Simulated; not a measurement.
# States layer by layer in Mg/Rh(111)

The density of states of Mg/Rh(111), projected onto the atoms of each layer (PBE, 6 × 6 k-points in the plane). Symbols along the top name the layers, the dashed line is the Fermi level. The brightest or darkest 1 % of values share one colour.

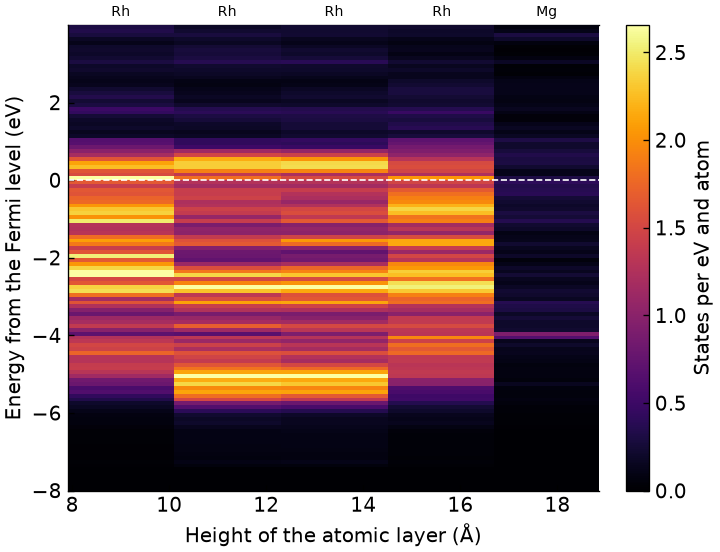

Within 1 eV of the Fermi level the Rh layer at 9.0 Å has the most states, 1.70 per eV and atom, and the Mg layer at 17.8 Å the fewest, 0.27. There is one Mg atom to 12.5 Å² of surface. Mg sits on the upper face alone, in fcc hollows; whether it would rather sit elsewhere isn't told here. The lower face is bare.

Unless a measurement is named, the values are calculated.

Cost of the run (relaxation of atoms and DOS, PBE, MgRh8, 18 atoms, k-mesh 6×6×1, cutoff 420 eV): 4.9 min of wall time on 4 threads of Arm Neoverse V1, shared host.
